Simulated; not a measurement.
GaN2H5ClF: geometry relaxation (part 2 of 2)

GaN2H5ClF; RKS B3LYP/def2-SVP. The input holds or restrains some coordinates. It belongs to a series of runs on one base structure; here: pulled along the bonds that form and break, towards end A.

Geometry of the input (Å):
```
Ga 0.0000  0.0000  0.0000
N  0.0000  0.0000  2.2800
H  -0.8770  -0.2713  2.8100
H  0.8770  0.2713  2.8100
Cl 1.9398  0.0000  -1.1200
N  -1.6714  0.0000  -0.9650
H  -2.3403  -0.8164  -0.8664
H  -1.9204  0.8164  -1.5936
F  0.4207  -1.8508  0.6306
H  0.2839  -1.2489  1.7609
```

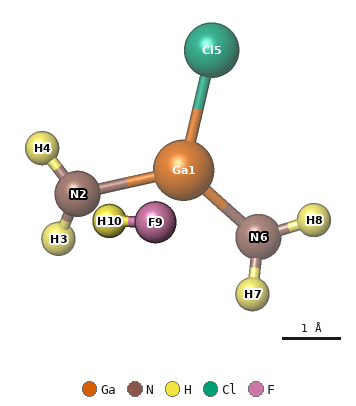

The geometry at step 9 of the log (ball-and-stick view, seen at a tilt; atoms are numbered from 1 in the order of the input).

### Trajectory as extended XYZ, continued
```
10
Properties=species:S:1:pos:R:3:forces:R:3 step=3 energy=-70667.16982
Ga   -0.0727    0.2785    0.0980   -0.0672  -1.7716   0.7861
N    -0.0618    0.2522    2.1839    0.3099  -1.3874  -0.0341
H    -0.8337   -0.2314    2.7742    1.4005   1.2868  -1.5183
H     0.8304    0.2748    2.7802   -1.5643   0.1275  -1.3552
Cl    1.8988    0.0259   -1.0891   -1.3041   0.7551   0.9993
N    -1.6503    0.0141   -0.9482    0.8056   0.5116   0.5645
H    -2.3153   -0.7823   -0.8664    0.6885   1.0440   0.0457
H    -1.9217    0.7875   -1.5781   -0.0440  -0.8690   0.4222
F     0.4732   -2.1284    0.8097   -0.2302  -0.0822  -0.0859
H     0.3653   -1.5906    1.5822    0.0052   0.3853   0.1757
10
Properties=species:S:1:pos:R:3:forces:R:3 step=4 energy=-70667.57299
Ga   -0.1127    0.3520    0.1656    0.1461  -1.5788   0.1698
N    -0.0807    0.3386    2.1176    0.2454  -1.0486  -0.2400
H    -0.7964   -0.1694    2.6860    0.2504   0.7729  -0.9218
H     0.7814    0.2934    2.6984   -0.4341   0.3233  -0.8963
Cl    1.8237    0.0840   -1.0224   -1.0372   0.7104   0.9104
N    -1.6232    0.0416   -0.9166    0.7470   0.5118   0.6452
H    -2.2806   -0.7390   -0.8445    0.2650   0.4227   0.1961
H    -1.9125    0.7697   -1.5672   -0.0431  -0.2900   0.0374
F     0.5054   -2.3135    0.8602    0.0042  -1.0716  -1.2956
H     0.4080   -1.7571    1.5695   -0.1436   1.2480   1.3948
10
Properties=species:S:1:pos:R:3:forces:R:3 step=5 energy=-70668.11429
Ga   -0.1158    0.2439    0.1435    0.3747  -0.4857   0.5841
N    -0.0687    0.3044    2.0402   -0.1879  -0.9507  -0.2842
H    -0.8453   -0.0496    2.6288    0.3628   0.4812  -0.6529
H     0.7771    0.3228    2.6170   -0.0746   0.1634  -0.4321
Cl    1.8100    0.2549   -0.9303   -0.4336   0.3260   0.4235
N    -1.6216    0.0644   -0.8711    0.0323   0.2072   0.1680
H    -2.3061   -0.6796   -0.7697    0.0440   0.1828   0.0813
H    -1.8738    0.7547   -1.5738    0.0482  -0.2354   0.0093
F     0.4754   -2.4872    0.8978   -0.1074   0.1528   0.0260
H     0.4811   -1.8285    1.5640   -0.0585   0.1585   0.0769
10
Properties=species:S:1:pos:R:3:forces:R:3 step=6 energy=-70668.25284
Ga   -0.1169    0.2457    0.1661    0.2945  -0.2981   0.7325
N    -0.0241    0.2711    2.0580   -0.3808  -0.8609  -0.4770
H    -0.8207    0.0317    2.6723    0.4379   0.3365  -0.5895
H     0.8289    0.3418    2.6146   -0.0694   0.1073  -0.3472
Cl    1.7889    0.4188   -0.8889   -0.2327   0.2227   0.2589
N    -1.6295    0.0591   -0.8255   -0.1131   0.5961  -0.3757
H    -2.3128   -0.6815   -0.7101    0.0014   0.0911   0.0651
H    -1.7809    0.6142   -1.6816    0.1814  -0.5655   0.5615
F     0.3727   -2.5297    0.8387   -0.0740   0.1540  -0.0462
H     0.4068   -1.8709    1.5029   -0.0452   0.2169   0.2176
10
Properties=species:S:1:pos:R:3:forces:R:3 step=7 energy=-70668.34015
Ga   -0.1217    0.2405    0.1454    0.3780  -0.3017   1.1253
N     0.0059    0.1727    2.0319   -0.5554  -0.6476  -0.0866
H    -0.8183    0.1021    2.6626    0.7133   0.1991  -0.7401
H     0.8517    0.3577    2.5784   -0.2255   0.0819  -0.4101
Cl    1.7739    0.5876   -0.8620   -0.1613   0.1122   0.0846
N    -1.6760    0.1209   -0.7792   -0.0266   1.0571  -2.0802
H    -2.3618   -0.6125   -0.6451   -0.0357  -0.0457   0.0535
H    -1.6876    0.4825   -1.7914    0.0424  -0.9151   2.0556
F     0.3404   -2.5452    0.8147    0.0177   0.3786   0.4206
H     0.4058   -2.0060    1.5911   -0.1469   0.0812  -0.4225
10
Properties=species:S:1:pos:R:3:forces:R:3 step=8 energy=-70668.52953
Ga   -0.0923    0.2092    0.1650    0.0690  -0.0505   0.9719
N     0.0240    0.0791    2.0514   -0.1198  -0.4979  -0.6460
H    -0.8013    0.1908    2.6502    0.2851   0.0328  -0.3277
H     0.8570    0.4398    2.5180   -0.1514   0.0070  -0.1535
Cl    1.7495    0.7826   -0.8265   -0.0556  -0.0193   0.0442
N    -1.6366    0.1170   -0.7835    0.0296   0.2038  -0.5687
H    -2.3832   -0.5304   -0.5449    0.0530   0.0638  -0.0409
H    -1.6012    0.3089   -1.7958   -0.0473  -0.2644   0.6478
F     0.2729   -2.6039    0.7665   -0.0078   0.0274  -0.1991
H     0.3235   -2.0928    1.5462   -0.0547   0.4972   0.2721
10
Properties=species:S:1:pos:R:3:forces:R:3 step=9 energy=-70668.56946
Ga   -0.0931    0.2251    0.1860    0.1185  -0.1628   0.8900
N     0.0260    0.0221    2.0723   -0.0373  -0.3885  -0.9985
H    -0.8111    0.2285    2.6156    0.0478   0.0188  -0.0193
H     0.8350    0.4722    2.4964   -0.0352   0.0202   0.0084
Cl    1.7462    0.8234   -0.7916   -0.0283  -0.0311   0.0192
N    -1.6239    0.1414   -0.7824   -0.0163   0.0260  -0.1169
H    -2.4227   -0.3979   -0.4581    0.0587   0.0314  -0.0494
H    -1.5449    0.1170   -1.7985   -0.0619  -0.0419   0.1674
F     0.2870   -2.5993    0.7008   -0.0065  -0.0195  -0.2891
H     0.3138   -2.1321    1.5061   -0.0395   0.5473   0.3882
10
Properties=species:S:1:pos:R:3:forces:R:3 step=10 energy=-70668.57317
Ga   -0.0874    0.2182    0.1740    0.0278  -0.2042   0.9016
N     0.0016    0.0053    2.0621    0.0547  -0.3008  -0.9673
H    -0.8528    0.2027    2.5806   -0.0038  -0.0009  -0.0051
H     0.7800    0.4930    2.5029   -0.0046  -0.0017  -0.0017
Cl    1.7763    0.7484   -0.7861   -0.0011  -0.0103  -0.0079
N    -1.6336    0.1934   -0.7811    0.0261  -0.0212  -0.0138
H    -2.4437   -0.2978   -0.4132    0.0017   0.0047   0.0091
H    -1.5724    0.0679   -1.7880   -0.0049   0.0099   0.0051
F     0.3491   -2.5972    0.6947   -0.0079  -0.0337  -0.3206
H     0.3953   -2.1336    1.5006   -0.0880   0.5582   0.4006
10
Properties=species:S:1:pos:R:3:forces:R:3 step=11 energy=-70668.48541 accepted=F
Ga   -0.0856    0.2234    0.1663    0.1590  -0.2826   0.8582
N    -0.0034    0.0009    2.0536   -0.1290  -0.3135  -0.9142
H    -0.8647    0.1912    2.5628   -0.0201   0.0570   0.0126
H     0.7616    0.5022    2.5027    0.0361  -0.0639  -0.0048
Cl    1.7900    0.6960   -0.7986   -0.0306   0.0385  -0.0112
N    -1.6422    0.2214   -0.7763    0.0264  -0.0909  -0.1134
H    -2.4564   -0.2432   -0.3830   -0.0109   0.0193   0.0157
H    -1.5960    0.0468   -1.7795    0.0124   0.0489   0.1096
F     0.5390   -2.5663    0.6672   -0.7806   0.9677   1.9079
H     0.2698   -2.1721    1.5312    0.7374  -0.3803  -1.8604
10
Properties=species:S:1:pos:R:3:forces:R:3 step=12 energy=-70668.56605 accepted=F
Ga   -0.0871    0.2227    0.1730    0.1088  -0.2457   0.8642
N     0.0022    0.0045    2.0600   -0.0506  -0.3050  -0.9306
H    -0.8545    0.1986    2.5759   -0.0044   0.0320   0.0012
H     0.7757    0.4985    2.5029    0.0071  -0.0390  -0.0068
Cl    1.7793    0.7273   -0.7949   -0.0131   0.0161  -0.0051
N    -1.6358    0.2009   -0.7789    0.0078  -0.0417   0.0009
H    -2.4479   -0.2803   -0.4018    0.0003   0.0165   0.0020
H    -1.5803    0.0621   -1.7844    0.0039   0.0137   0.0086
F     0.4416   -2.5806    0.6791   -0.1607   0.3442   0.4389
H     0.3191   -2.1534    1.5156    0.1009   0.2088  -0.3732
10
Properties=species:S:1:pos:R:3:forces:R:3 step=13 energy=-70668.57632
Ga   -0.0879    0.2198    0.1771    0.0630  -0.2187   0.8594
N    -0.0037    0.0053    2.0643    0.0206  -0.3115  -0.9553
H    -0.8553    0.2189    2.5810    0.0019   0.0058  -0.0015
H     0.7829    0.4793    2.5055   -0.0025  -0.0060   0.0011
Cl    1.7727    0.7402   -0.7943   -0.0022  -0.0003   0.0035
N    -1.6323    0.1906   -0.7796    0.0077  -0.0194   0.0013
H    -2.4453   -0.2943   -0.4101   -0.0010   0.0074   0.0007
H    -1.5733    0.0683   -1.7868   -0.0020   0.0065   0.0068
F     0.3942   -2.5895    0.6853   -0.0302   0.0860  -0.1043
H     0.3602   -2.1385    1.5041   -0.0552   0.4501   0.1882
10
Properties=species:S:1:pos:R:3:forces:R:3 step=14 energy=-70668.57514
Ga   -0.0859    0.2213    0.1747    0.0506  -0.2374   0.8762
N    -0.0059    0.0031    2.0620    0.0290  -0.2973  -0.9516
H    -0.8586    0.2198    2.5757    0.0027   0.0016   0.0000
H     0.7802    0.4745    2.5064   -0.0010   0.0020   0.0006
Cl    1.7761    0.7400   -0.7938    0.0003   0.0015  -0.0018
N    -1.6301    0.1850   -0.7798    0.0078   0.0003   0.0013
H    -2.4488   -0.2869   -0.4065    0.0048   0.0027  -0.0037
H    -1.5786    0.0712   -1.7881   -0.0042   0.0009   0.0048
F     0.3927   -2.5875    0.6899   -0.0137  -0.0370  -0.3120
H     0.3712   -2.1401    1.5061   -0.0765   0.5626   0.3862
```

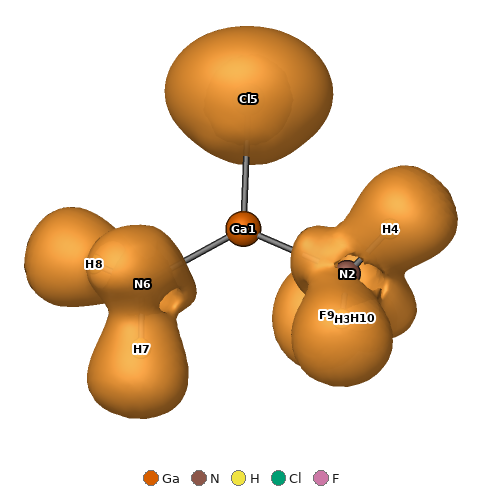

Isosurface of the electron localisation function at 0.75 (orange), seen face on. Only the valence region is drawn (cores and ρ < 0.01 e/Å³ removed). Values along some short contacts: Ga1···F9 (2.90 Å): the ELF is only about 0.05 between them. Ga–N (1.82 Å): the ELF peaks at about 0.85 in the valence shell of N, 0.6 Å from its nucleus, and is about 0.35 at the midpoint.

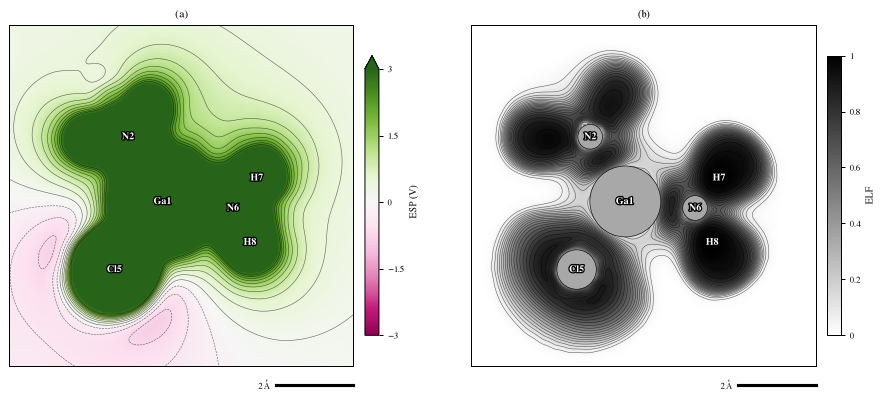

(a) electrostatic potential; (b) electron localisation function on the plane of atoms N2, Ga1 and Cl5. Grey discs, where drawn, cover atomic cores. Atoms in the plane: Ga, N, Cl and H. Ga–N (1.82 Å): the ELF peaks at about 0.85 in the valence shell of N, 0.6 Å from its nucleus, and is about 0.35 at the midpoint. Ga–Cl (2.16 Å): the ELF peaks at about 0.85 in the valence shell of Cl, 0.8 Å from its nucleus, and is about 0.55 at the midpoint. Ga–N (1.90 Å): the ELF peaks at about 0.90 in the valence shell of N, 0.6 Å from its nucleus, and is about 0.40 at the midpoint. N–H (1.02 Å): the ELF climbs to about 1 towards the hydrogen, as it does in any bond to H; a covalent bond by its length.

Timing: the B3LYP/def2-SVP relaxation behind this (10 atoms in its input) took 45 s (wall time) on 4 threads of Intel Xeon Platinum 8259CL (Skylake/Cascade Lake), with a peak memory of 0.33 GiB. Launch command: `dft run input.yaml --threads 4 --pin off --max-ram 5120MiB --backend cpu --events-out ev --progress --plain --runs-dir out`. The host was shared, so the time is rough. The program was a development build.
